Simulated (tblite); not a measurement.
**Geometry relaxation, with input and output: C₇H₇OSi**

- system: C₇H₇OSi, multiplicity 2
- method: GFN2-xTB geometry optimisation, gas phase (tblite 0.8.0)

It belongs to a series of runs on one base structure; here: X = H replaced by CHO.

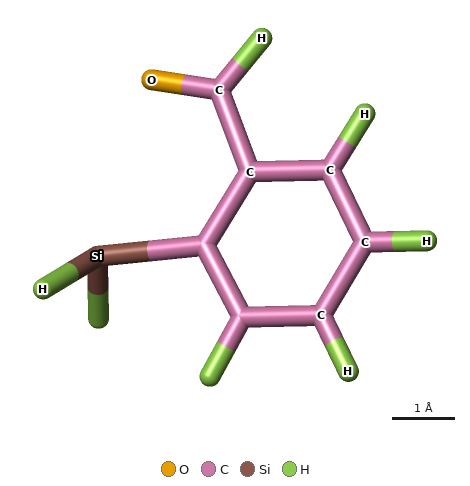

**Figure 1.** The structure as given in the input (stick view, seen at a tilt). Bond lengths as drawn: C–C 1.39 to 1.51 Å, C–H 1.08 to 1.10 Å, C–O 1.21 Å, C–Si 1.89 Å and H–Si 1.48 Å.

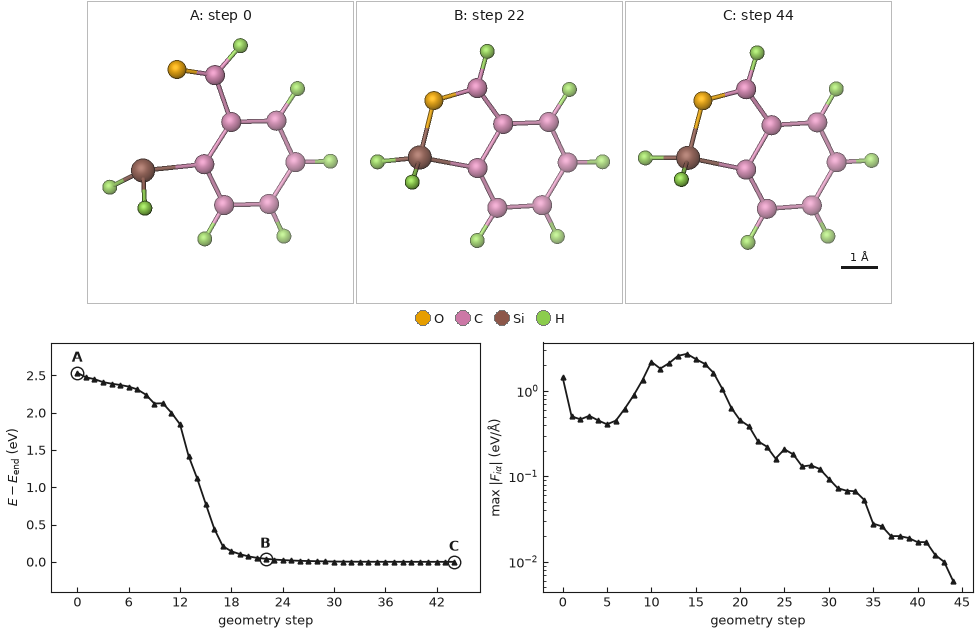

**Figure 2.** Frames of the relaxation (ball-and-stick view, seen at a tilt) above the curves, on which the letters mark them (steps are counted from 0).

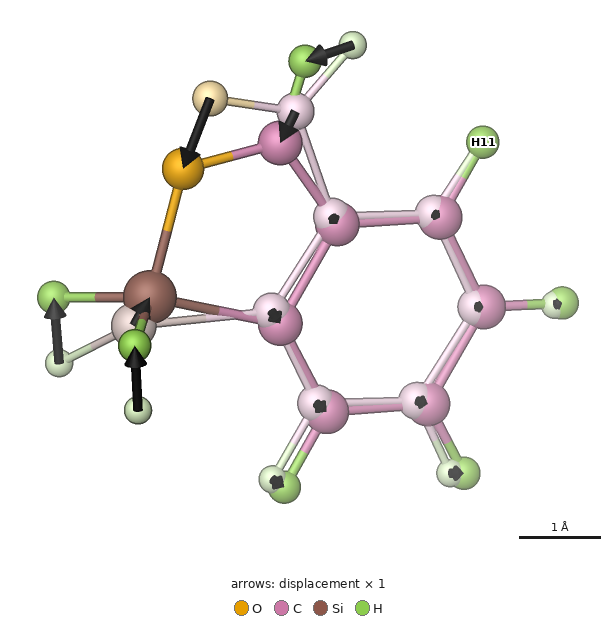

**Figure 3.** Start (faint) and end (solid) with the displacements as black arrows, at true length (ball-and-stick view, seen at a tilt). The two geometries are laid on each other by the best rigid fit. The atom that moves furthest after the best rigid fit is O1 (0.95 Å). By element the largest moves are O 0.95 Å, H 0.86 Å, C 0.44 Å, Si 0.41 Å. Distances before and after: O1–Si9 3.015 → 1.674 Å, O1–C2 1.213 → 1.344 Å, C2–C3 1.508 → 1.385 Å, C7–C8 1.409 → 1.378 Å. New bonds form: O1–Si9 (3.01 → 1.67 Å). Among the angles that change: C3–C8–Si9 125.1° → 105.9°, C7–C8–Si9 117.0° → 134.8°, C2–C3–C4 114.6° → 127.7°. The energy falls by 2.537 eV in 44 geometry steps. Largest force component: 1.4 eV/Å at the start, 0.006 eV/Å at the end. (Atoms are counted from 1 in the order of the input.)

The input that produced these results follows, with the program's output.

**Input**
```
{"job": {"kind": "relax", "xc": "GFN2-xTB", "basis": "xTB"}, "charge": 0, "multiplicity": 2}
O     -2.694900     1.482400    -0.050900
C     -1.530100     1.805600    -0.154800
C     -0.378400     0.835000    -0.080700
C      0.888900     1.421500    -0.223700
C      2.034700     0.619700    -0.167700
C      1.913700    -0.752800    -0.006600
C      0.657400    -1.332700     0.123600
C     -0.516200    -0.552700     0.094900
Si    -2.158200    -1.465600     0.280100
H     -1.252700     2.858900    -0.281600
H      1.005100     2.485200    -0.351900
H      3.014700     1.072000    -0.275600
H      2.804100    -1.374200     0.038200
H      0.609500    -2.418100     0.257500
H     -2.145600    -2.191300     1.572100
H     -2.259400    -2.484000    -0.784300
```

The first line tells a small driver script what to run in tblite; the rest is the geometry in Å.

Launched with:
```bash
OMP_NUM_THREADS=1 python <driver script> task.json out
```

**The program's output**
```
step      E/eV     max force
  0    -659.83802    1.614
  1    -659.89888    0.516
  2    -659.92356    0.471
  3    -659.96326    0.520
  4    -659.98461    0.470
  5    -660.00183    0.422
  6    -660.02325    0.454
  7    -660.06064    0.641
  8    -660.13091    0.909
  9    -660.25075    1.729
 10    -660.24756    2.723
 11    -660.37450    2.083
 12    -660.52902    2.127
 13    -660.95264    2.999
 14    -661.25449    2.797
 15    -661.59476    3.314
 16    -661.92976    2.715
 17    -662.16426    1.816
 18    -662.23294    1.114
 19    -662.27147    0.755
 20    -662.30160    0.491
 21    -662.32175    0.389
 22    -662.33361    0.289
 23    -662.34376    0.262
 24    -662.35102    0.236
 25    -662.35668    0.236
 26    -662.36086    0.193
 27    -662.36374    0.133
 28    -662.36630    0.136
 29    -662.36886    0.136
 30    -662.37090    0.106
 31    -662.37210    0.077
 32    -662.37280    0.073
 33    -662.37338    0.073
 34    -662.37385    0.055
 35    -662.37412    0.033
 36    -662.37426    0.028
 37    -662.37436    0.022
 38    -662.37443    0.021
 39    -662.37448    0.020
 40    -662.37453    0.019
 41    -662.37458    0.020
 42    -662.37462    0.014
 43    -662.37465    0.012
 44    -662.37466    0.007
```

**Trajectory as extended XYZ (Å, eV, eV/Å), 7 of the 45 frames kept, from step=0 to step=44**
```
16
Properties=species:S:1:pos:R:3:forces:R:3 step=0 energy=-659.83802
O    -2.6949    1.4824   -0.0509   -0.1600  -0.2660  -0.0020
C    -1.5301    1.8056   -0.1548    0.6530  -1.4430   0.3090
C    -0.3784    0.8350   -0.0807   -0.3530   1.3240  -0.2480
C     0.8889    1.4215   -0.2237    0.7170  -0.9900   0.2060
C     2.0347    0.6197   -0.1677   -0.5070   0.5280  -0.1610
C     1.9137   -0.7528   -0.0066   -0.1430  -0.1050   0.1020
C     0.6574   -1.3327    0.1236   -0.2270   0.2360   0.0030
C    -0.5162   -0.5527    0.0949    0.4330  -0.1590  -0.0390
Si   -2.1582   -1.4656    0.2801    0.3670  -0.3050   0.0980
H    -1.2527    2.8589   -0.2816    0.1810   0.0480  -0.0710
H     1.0051    2.4852   -0.3519   -0.1260   0.0520  -0.0240
H     3.0147    1.0720   -0.2756   -0.1420  -0.0630   0.0400
H     2.8041   -1.3742    0.0382   -0.1830   0.1120  -0.0350
H     0.6095   -2.4181    0.2575   -0.1910   0.4720  -0.0570
H    -2.1456   -2.1913    1.5721   -0.1710   0.2960  -0.1640
H    -2.2594   -2.4840   -0.7843   -0.1480   0.2600   0.0410
16
Properties=species:S:1:pos:R:3:forces:R:3 step=7 energy=-660.06064
O    -2.6623    1.2705   -0.0264   -0.0670  -0.1700   0.0400
C    -1.5135    1.7073   -0.1327    0.2760  -0.5760   0.0520
C    -0.3522    0.8688   -0.0845   -0.0810   0.2350  -0.0660
C     0.9231    1.4273   -0.2187    0.0610   0.2410  -0.0220
C     2.0423    0.6412   -0.1779    0.2600  -0.1080   0.0240
C     1.9163   -0.7388   -0.0014    0.0640   0.0440  -0.0270
C     0.6610   -1.2866    0.1225    0.2530  -0.3090  -0.0310
C    -0.4877   -0.5199    0.0782    0.2000   0.1560   0.0530
Si   -2.0451   -1.4665    0.2728   -0.6220  -0.0050   0.1250
H    -1.2463    2.7567   -0.2765   -0.5150   0.3510  -0.0260
H     0.9997    2.4988   -0.3551    0.0700  -0.0400   0.0110
H     3.0256    1.0767   -0.2746    0.0110   0.0280  -0.0170
H     2.7827   -1.3773    0.0333    0.1250   0.0210   0.0060
H     0.5274   -2.3459    0.2533    0.2480  -0.2730   0.0240
H    -2.2339   -2.0995    1.5910   -0.1440   0.2390  -0.1900
H    -2.3446   -2.4039   -0.8146   -0.1400   0.1660   0.0420
16
Properties=species:S:1:pos:R:3:forces:R:3 step=15 energy=-661.59476
O    -2.5790    0.6373    0.0533   -0.1550  -1.6300   0.1690
C    -1.5012    1.4053   -0.1121   -0.4440   2.0520  -0.1500
C    -0.2399    0.8551   -0.1046    0.2520  -0.0020   0.2060
C     1.0245    1.5092   -0.2269    0.3160  -1.2050   0.0320
C     2.1556    0.6714   -0.1792   -0.9830   0.7190  -0.1030
C     2.0354   -0.7097   -0.0187   -0.4010  -0.7780   0.1180
C     0.7831   -1.3481    0.1148    0.1350   0.5900   0.0980
C    -0.3292   -0.5518    0.1054   -1.5880  -1.0100  -0.0680
Si   -2.2431   -1.1465    0.2568    2.3720   2.1540  -0.8450
H    -1.6759    2.5299   -0.2264   -0.0300  -1.6800   0.1510
H     1.0866    2.5931   -0.3637    0.0140  -0.5990   0.0710
H     3.1331    1.1281   -0.2907   -0.0770  -0.1850   0.0750
H     2.8929   -1.3665    0.0232    0.2560   0.2990  -0.0810
H     0.5890   -2.4137    0.2598    0.7440   0.3400  -0.0960
H    -2.5167   -1.7234    1.5672   -0.2950   0.2780   0.0190
H    -2.6227   -2.0610   -0.8694   -0.1160   0.6590   0.4060
16
Properties=species:S:1:pos:R:3:forces:R:3 step=22 energy=-662.33361
O    -2.5752    0.5454    0.0501   -0.0720   0.2280  -0.0190
C    -1.5361    1.3964   -0.1009    0.0770  -0.1730   0.0480
C    -0.2697    0.8216   -0.0813    0.0150   0.1190  -0.1190
C     0.9971    1.4342   -0.2257    0.0290   0.0560   0.0790
C     2.1303    0.6567   -0.1812    0.0000  -0.0520  -0.0330
C     2.0489   -0.7269   -0.0142    0.0450  -0.0580   0.0310
C     0.8155   -1.3462    0.1254    0.0920   0.0360  -0.0510
C    -0.3347   -0.5983    0.0870    0.0650   0.0660   0.0580
Si   -2.1311   -1.0471    0.2329   -0.0260  -0.1970  -0.0110
H    -1.8019    2.4352   -0.2114    0.0880  -0.0630  -0.0030
H     1.0892    2.5039   -0.3528   -0.1480  -0.0200  -0.0060
H     3.1107    1.1076   -0.2836   -0.1380   0.0240   0.0010
H     2.9488   -1.3199    0.0103    0.0830  -0.0020   0.0030
H     0.7386   -2.4137    0.2547    0.1010  -0.0930   0.0110
H    -2.5703   -1.5677    1.5133   -0.0910   0.0910   0.2590
H    -2.6676   -1.8722   -0.8341   -0.1180   0.0390  -0.2470
16
Properties=species:S:1:pos:R:3:forces:R:3 step=29 energy=-662.36886
O    -2.5754    0.5377    0.0532    0.0110   0.0060   0.0020
C    -1.5296    1.3715   -0.0956   -0.0260  -0.0710   0.0010
C    -0.2681    0.7946   -0.0841   -0.0230   0.0540   0.0140
C     0.9896    1.4259   -0.2185   -0.0080  -0.0260  -0.0120
C     2.1287    0.6571   -0.1825    0.0060   0.0120  -0.0080
C     2.0686   -0.7297   -0.0154   -0.0020   0.0710   0.0130
C     0.8382   -1.3585    0.1244    0.0730  -0.0350  -0.0090
C    -0.3283   -0.6278    0.0943    0.0850   0.0550  -0.0180
Si   -2.1388   -1.0669    0.2345   -0.0340   0.0140  -0.0100
H    -1.7938    2.4084   -0.2108    0.1220   0.0400  -0.0110
H     1.0515    2.4993   -0.3517   -0.0660  -0.1170   0.0210
H     3.0961    1.1291   -0.2866   -0.0190   0.0070   0.0010
H     2.9838   -1.3074    0.0090   -0.0940   0.0520  -0.0060
H     0.7936   -2.4293    0.2551    0.0080  -0.0570   0.0110
H    -2.6085   -1.4905    1.5514   -0.0160  -0.0130  -0.0220
H    -2.7153   -1.8044   -0.8879   -0.0160   0.0080   0.0340
16
Properties=species:S:1:pos:R:3:forces:R:3 step=37 energy=-662.37436
O    -2.5761    0.5436    0.0537    0.0120   0.0170  -0.0020
C    -1.5240    1.3670   -0.0957    0.0090  -0.0120   0.0000
C    -0.2688    0.7819   -0.0819    0.0030   0.0100   0.0020
C     0.9821    1.4197   -0.2187    0.0050   0.0030  -0.0030
C     2.1261    0.6618   -0.1834    0.0030   0.0040   0.0010
C     2.0683   -0.7241   -0.0138    0.0030   0.0140  -0.0060
C     0.8442   -1.3654    0.1245    0.0170   0.0050   0.0040
C    -0.3266   -0.6393    0.0951    0.0070   0.0070  -0.0070
Si   -2.1436   -1.0629    0.2338    0.0000  -0.0190   0.0010
H    -1.7509    2.4127   -0.2141   -0.0070  -0.0010   0.0010
H     1.0231    2.4913   -0.3495    0.0000  -0.0140   0.0000
H     3.0898    1.1403   -0.2882   -0.0030  -0.0070   0.0010
H     2.9835   -1.2971    0.0085   -0.0090   0.0060   0.0020
H     0.8108   -2.4379    0.2560   -0.0040  -0.0030   0.0010
H    -2.6175   -1.4869    1.5482   -0.0170  -0.0100  -0.0040
H    -2.7281   -1.7958   -0.8858   -0.0200  -0.0010   0.0090
16
Properties=species:S:1:pos:R:3:forces:R:3 step=44 energy=-662.37466
O    -2.5735    0.5434    0.0539   -0.0010  -0.0020   0.0020
C    -1.5220    1.3664   -0.0958   -0.0040  -0.0020   0.0010
C    -0.2669    0.7815   -0.0823   -0.0030   0.0020   0.0010
C     0.9835    1.4202   -0.2192   -0.0010  -0.0010  -0.0030
C     2.1279    0.6633   -0.1838   -0.0010  -0.0030   0.0020
C     2.0697   -0.7224   -0.0139    0.0030  -0.0010  -0.0010
C     0.8464   -1.3652    0.1246    0.0010   0.0040   0.0010
C    -0.3252   -0.6399    0.0944   -0.0010   0.0020  -0.0010
Si   -2.1430   -1.0645    0.2339   -0.0060  -0.0040   0.0000
H    -1.7512    2.4117   -0.2138    0.0050   0.0020   0.0000
H     1.0222    2.4915   -0.3502    0.0060  -0.0020  -0.0010
H     3.0919    1.1408   -0.2883   -0.0040  -0.0010   0.0000
H     2.9849   -1.2948    0.0092    0.0030  -0.0020   0.0020
H     0.8129   -2.4379    0.2564    0.0040   0.0060  -0.0010
H    -2.6263   -1.4904    1.5448    0.0020  -0.0010  -0.0020
H    -2.7390   -1.7949   -0.8816   -0.0020   0.0020   0.0010
```

**Summary**

```json
{"quantity": "outcome", "value": "converged"}
{"quantity": "total energy", "value": "−662.3747 eV"}
{"quantity": "hardware", "value": "1 CPU thread, shared host"}
{"quantity": "peak memory", "value": "0.18 GiB"}
```

Cost: the GFN2-xTB geometry optimisation behind this (16 atoms in its input) took 0.4 s of wall time on one thread of Arm Neoverse V1. The machine was shared with other jobs.
